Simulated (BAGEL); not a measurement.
# One shape, several levels: triplet C2H3BCl2

Wanted: a comparison of 3 runs (UHF/STO-3G, ROHF/6-31G*, UHF/6-31G*) of triplet C2H3BCl2. 

The calculation is run with BAGEL 1.2.2.

1 further run of the same task is left out (set aside as unsound or not needed).

## 1. The structure to begin with

C2H3BCl2: 8 atoms, total charge 0, spin state triplet. SMILES of the parent species: `C=CB(Cl)Cl`. The coordinates come from a GFN2-xTB relaxation. That shape belongs to the parent species and isn't relaxed for this state.

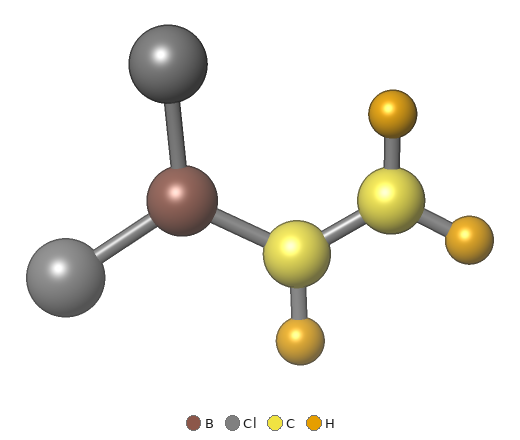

The structure, seen from a chosen angle (boron brown, chlorine grey, carbon yellow, hydrogen amber).

## 2. A single-point energy at UHF/STO-3G (density fitting with qzvpp-jkfit) (run 1)

Contents of input.json:

```json
{ "bagel" : [

{
  "title" : "molecule",
  "basis" : "sto-3g",
  "df_basis" : "qzvpp-jkfit",
  "angstrom" : "true",
  "geometry" : [
    { "atom" : "B", "xyz" : [    0.701500,    0.957360,   -0.370630 ] },
    { "atom" : "Cl", "xyz" : [    1.986300,    1.292950,   -1.465740 ] },
    { "atom" : "Cl", "xyz" : [    0.094220,    2.244180,    0.598110 ] },
    { "atom" : "C", "xyz" : [    0.112350,   -0.475680,   -0.267740 ] },
    { "atom" : "C", "xyz" : [   -0.862990,   -0.830090,    0.568890 ] },
    { "atom" : "H", "xyz" : [    0.525770,   -1.238100,   -0.917720 ] },
    { "atom" : "H", "xyz" : [   -1.309690,   -0.114640,    1.240520 ] },
    { "atom" : "H", "xyz" : [   -1.247450,   -1.835970,    0.614300 ] }
  ]
},
{ "title" : "uhf", "nopen" : 2 },
{ "title" : "print", "file" : "orbitals.molden", "orbitals" : "true" }

]}
```

Run with:

```
$ BAGEL_NUM_THREADS=1 BAGEL input.json > input.out
```

The log of the run:

```text
* using 1 threads per process

  ===============================================================
  ===============================================================

  *** Geometry ***

  { "atom" : "B", "xyz" : [      1.325643,      1.809148,     -0.700389 ] },
  { "atom" : "Cl", "xyz" : [      3.753563,      2.443321,     -2.769847 ] },
  { "atom" : "Cl", "xyz" : [      0.178050,      4.240886,      1.130264 ] },
  { "atom" : "C", "xyz" : [      0.212311,     -0.898905,     -0.505955 ] },
  { "atom" : "C", "xyz" : [     -1.630815,     -1.568643,      1.075046 ] },
  { "atom" : "H", "xyz" : [      0.993561,     -2.339670,     -1.734239 ] },
  { "atom" : "H", "xyz" : [     -2.474955,     -0.216638,      2.344243 ] },
  { "atom" : "H", "xyz" : [     -2.357339,     -3.469480,      1.160859 ] },

  Number of auxiliary basis functions:      535

  Since a DF basis is specified, we compute 2- and 3-index integrals:
    o Being stored without compression. Storage requirement is 0.006 GB

  Number of basis functions:       36
  Number of electrons      :       54

    * METHOD: MOLECULE                             0.19

  *** Open-shell HF ***

  === Nuclear Repulsion ===
   233.9434767536

      * DIIS with orbital gradients will be used.

  === UHF iteration (sto-3g) ===
      0      -1009.93231362          0.02130099           0.07
      1      -1010.01354941          0.00509882           0.06
      2      -1010.02057678          0.00198886           0.07
      3      -1010.02233944          0.00102520           0.07
      4      -1010.02347303          0.00064644           0.07
      5      -1010.02404691          0.00016172           0.07
      6      -1010.02407091          0.00005539           0.07
      7      -1010.02407525          0.00001917           0.07
      8      -1010.02407649          0.00000388           0.07
      9      -1010.02407665          0.00000122           0.07
     10      -1010.02407669          0.00000036           0.07
     11      -1010.02407670          0.00000012           0.07
     12      -1010.02407670          0.00000006           0.07
     13      -1010.02407670          0.00000002           0.07
     14      -1010.02407670          0.00000001           0.07
    * SCF iteration converged.

    * S^2 (UHF) is 2.0149

    * Permanent dipole moment:
           (    0.503725,     1.089838,    -0.132787) a.u.

    * METHOD: UHF                                  1.09

    * METHOD: PRINT                                0.00

  ===============================================================
```

It took 1.4 s on 1 thread of Arm Neoverse V2, shared host; peak memory 0.082 GiB.

## 3. A single-point energy at ROHF/6-31G(d) (density fitting with qzvpp-jkfit, spherical functions) (run 2)

Contents of job.json:

```json
{ "bagel" : [

{
  "title" : "molecule",
  "basis" : "6-31gs.json",
  "df_basis" : "qzvpp-jkfit",
  "angstrom" : true,
  "geometry" : [
    { "atom" : "B", "xyz" : [    0.701500,    0.957360,   -0.370630 ] },
    { "atom" : "Cl", "xyz" : [    1.986300,    1.292950,   -1.465740 ] },
    { "atom" : "Cl", "xyz" : [    0.094220,    2.244180,    0.598110 ] },
    { "atom" : "C", "xyz" : [    0.112350,   -0.475680,   -0.267740 ] },
    { "atom" : "C", "xyz" : [   -0.862990,   -0.830090,    0.568890 ] },
    { "atom" : "H", "xyz" : [    0.525770,   -1.238100,   -0.917720 ] },
    { "atom" : "H", "xyz" : [   -1.309690,   -0.114640,    1.240520 ] },
    { "atom" : "H", "xyz" : [   -1.247450,   -1.835970,    0.614300 ] }
  ]
},
{
  "title" : "rohf",
  "nopen" : 2
},
{
  "title" : "print",
  "file" : "orbitals.molden",
  "orbitals" : true
}

]}
```

The basis set 6-31G* is read from a file made from the Basis Set Exchange's data (not shown).

Run with:

```
$ BAGEL_NUM_THREADS=1 BAGEL job.json > job.out
```

The log of the run:

```text
* using 1 threads per process

  ===============================================================
  ===============================================================

  *** Geometry ***

  { "atom" : "B", "xyz" : [      1.325643,      1.809148,     -0.700389 ] },
  { "atom" : "Cl", "xyz" : [      3.753563,      2.443321,     -2.769847 ] },
  { "atom" : "Cl", "xyz" : [      0.178050,      4.240886,      1.130264 ] },
  { "atom" : "C", "xyz" : [      0.212311,     -0.898905,     -0.505955 ] },
  { "atom" : "C", "xyz" : [     -1.630815,     -1.568643,      1.075046 ] },
  { "atom" : "H", "xyz" : [      0.993561,     -2.339670,     -1.734239 ] },
  { "atom" : "H", "xyz" : [     -2.474955,     -0.216638,      2.344243 ] },
  { "atom" : "H", "xyz" : [     -2.357339,     -3.469480,      1.160859 ] },

  Number of auxiliary basis functions:      535

  Since a DF basis is specified, we compute 2- and 3-index integrals:
    o Being stored without compression. Storage requirement is 0.030 GB

  Number of basis functions:       84
  Number of electrons      :       54

    * METHOD: MOLECULE                             0.27

  *** Open-shell HF ***

  === Nuclear Repulsion ===
   233.9434767536

      * DIIS with orbital gradients will be used.

  === ROHF iteration (6-31gs.json) ===
      0      -1021.00595110          0.01847964           0.18
      1      -1021.07690249          0.00511782           0.18
      2      -1021.08362674          0.00194484           0.18
      3      -1021.08472140          0.00069710           0.18
      4      -1021.08505224          0.00032652           0.18
      5      -1021.08515705          0.00018173           0.18
      6      -1021.08520953          0.00007190           0.18
      7      -1021.08521954          0.00003241           0.18
      8      -1021.08522122          0.00000649           0.18
      9      -1021.08522143          0.00000230           0.18
     10      -1021.08522136          0.00000064           0.18
     11      -1021.08522137          0.00000035           0.19
     12      -1021.08522137          0.00000020           0.18
     13      -1021.08522138          0.00000011           0.18
     14      -1021.08522138          0.00000006           0.18
     15      -1021.08522138          0.00000002           0.18
     16      -1021.08522138          0.00000001           0.19
    * SCF iteration converged.

    * S^2 (ROHF) is 2.0000

    * Permanent dipole moment:
           (    0.525386,     1.056321,    -0.166130) a.u.

    * METHOD: ROHF                                 3.29

    * METHOD: PRINT                                0.01

  ===============================================================
```

It took 3.9 s on 1 thread of Arm Neoverse V2, shared host; peak memory 0.13 GiB.

## 4. The energy at UHF/6-31G(d) (density fitting with qzvpp-jkfit, spherical functions) (run 3)

Contents of input.json:

```json
{ "bagel" : [

{
  "title" : "molecule",
  "basis" : "6-31gs.json",
  "df_basis" : "qzvpp-jkfit",
  "angstrom" : "true",
  "geometry" : [
    { "atom" : "B", "xyz" : [       0.701500,       0.957360,      -0.370630 ] },
    { "atom" : "Cl", "xyz" : [       1.986300,       1.292950,      -1.465740 ] },
    { "atom" : "Cl", "xyz" : [       0.094220,       2.244180,       0.598110 ] },
    { "atom" : "C", "xyz" : [       0.112350,      -0.475680,      -0.267740 ] },
    { "atom" : "C", "xyz" : [      -0.862990,      -0.830090,       0.568890 ] },
    { "atom" : "H", "xyz" : [       0.525770,      -1.238100,      -0.917720 ] },
    { "atom" : "H", "xyz" : [      -1.309690,      -0.114640,       1.240520 ] },
    { "atom" : "H", "xyz" : [      -1.247450,      -1.835970,       0.614300 ] }
  ]
},

{
  "title" : "uhf",
  "nopen" : 2
},

{
  "title" : "print",
  "file" : "orbitals.molden",
  "orbitals" : "true"
}

]}
```

The basis set 6-31G* is read from a file made from the Basis Set Exchange's data (not shown).

Run with:

```
$ BAGEL_NUM_THREADS=1 BAGEL input.json > input.out
```

The log of the run:

```text
* using 1 threads per process

  ===============================================================
  ===============================================================

  *** Geometry ***

  { "atom" : "B", "xyz" : [      1.325643,      1.809148,     -0.700389 ] },
  { "atom" : "Cl", "xyz" : [      3.753563,      2.443321,     -2.769847 ] },
  { "atom" : "Cl", "xyz" : [      0.178050,      4.240886,      1.130264 ] },
  { "atom" : "C", "xyz" : [      0.212311,     -0.898905,     -0.505955 ] },
  { "atom" : "C", "xyz" : [     -1.630815,     -1.568643,      1.075046 ] },
  { "atom" : "H", "xyz" : [      0.993561,     -2.339670,     -1.734239 ] },
  { "atom" : "H", "xyz" : [     -2.474955,     -0.216638,      2.344243 ] },
  { "atom" : "H", "xyz" : [     -2.357339,     -3.469480,      1.160859 ] },

  Number of auxiliary basis functions:      535

  Since a DF basis is specified, we compute 2- and 3-index integrals:
    o Being stored without compression. Storage requirement is 0.030 GB

  Number of basis functions:       84
  Number of electrons      :       54

    * METHOD: MOLECULE                             0.27

  *** Open-shell HF ***

  === Nuclear Repulsion ===
   233.9434767536

      * DIIS with orbital gradients will be used.

  === UHF iteration (6-31gs.json) ===
      0      -1021.00595110          0.01847964           0.18
      1      -1021.08201694          0.00511786           0.18
      2      -1021.08952199          0.00197932           0.18
      3      -1021.09087360          0.00071503           0.18
      4      -1021.09136300          0.00037374           0.17
      5      -1021.09154275          0.00021481           0.17
      6      -1021.09164165          0.00008604           0.18
      7      -1021.09165681          0.00004073           0.18
      8      -1021.09166008          0.00000927           0.18
      9      -1021.09166028          0.00000321           0.18
     10      -1021.09166033          0.00000103           0.18
     11      -1021.09166035          0.00000049           0.18
     12      -1021.09166035          0.00000021           0.18
     13      -1021.09166036          0.00000010           0.18
     14      -1021.09166036          0.00000004           0.18
     15      -1021.09166036          0.00000002           0.18
     16      -1021.09166036          0.00000001           0.18
     17      -1021.09166036          0.00000001           0.18
    * SCF iteration converged.

    * S^2 (UHF) is 2.0142

    * Permanent dipole moment:
           (    0.504817,     1.021938,    -0.157338) a.u.

    * METHOD: UHF                                  3.39

    * METHOD: PRINT                                0.01

  ===============================================================
```

Run time: 3.9 s. Hardware: 1 thread of Arm Neoverse V2, shared host; peak memory 0.13 GiB.

## 5. The series

```tsv
run	level	energy (Eh)	dipole moment (D)	⟨S²⟩	wall time
1	UHF/STO-3G (density fitting with qzvpp-jkfit)	-1010.024077	3.07	2.015	1.4 s
2	ROHF/6-31G* (density fitting with qzvpp-jkfit, spherical functions)	-1021.085221	3.03	2.000	3.9 s
3	UHF/6-31G* (density fitting with qzvpp-jkfit, spherical functions)	-1021.091660	2.92	2.014	3.9 s
```

## 6. Outcome

| quantity | value |
| --- | --- |
| run 3: total energy | -1021.09166 Eh |
| run 3: dipole moment | 2.92 D |
| run 3: ⟨S²⟩ | 2.014 |

In words: The dipole moment (its size) runs from 2.92 D (UHF/6-31G*) to 3.07 D (UHF/STO-3G). In run 1 the basis is minimal, so the values are rough. All runs together took 9.3 s, the longest 3.9 s.
